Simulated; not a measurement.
# Phonon sideband

A model of a colour centre with displaced harmonic modes; the modes are chosen for illustration and stand for no material. The left panel shows two vibrations and how strongly an electronic transition excites each, the right one the spectrum that follows at 200 K. The transition without any vibration lies at 6.530 eV (dashed).

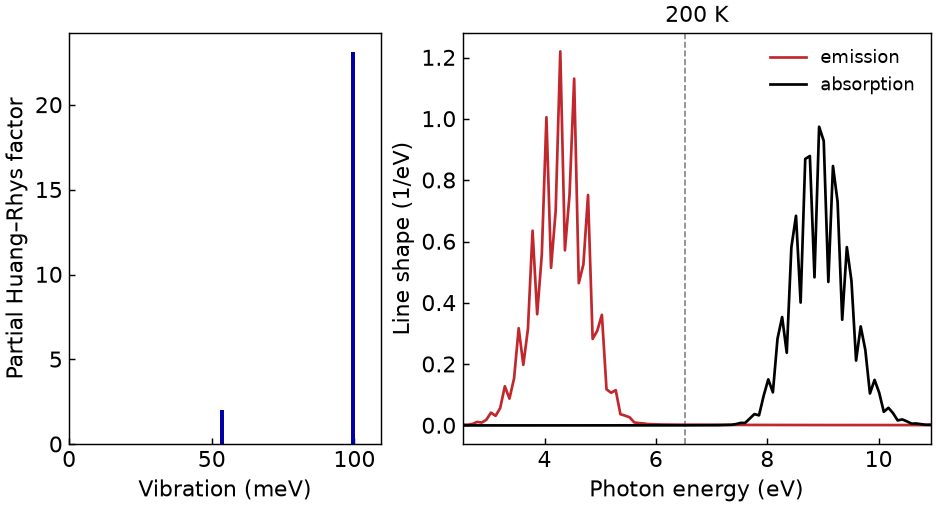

The Huang–Rhys factors add up to 25.13, the mean number of quanta that the transition leaves behind at low temperature. The mode at 99.4 meV carries the largest part of the relaxation energy, which is 2.40 eV in all. At absolute zero the zero-phonon line has a share exp(−25.13) = 1.2 × 10⁻¹¹ of the line shape, before the factor of the photon energy that emission and absorption add, so the spectrum is all sideband. Emission peaks at 4.283 eV and absorption at 8.931 eV, on either side of the zero-phonon line.

Values given without a source come from calculations.

The run (sum-sidebands (post-processing)) took 1.4 s on 1 thread of Arm Neoverse N1, shared host.
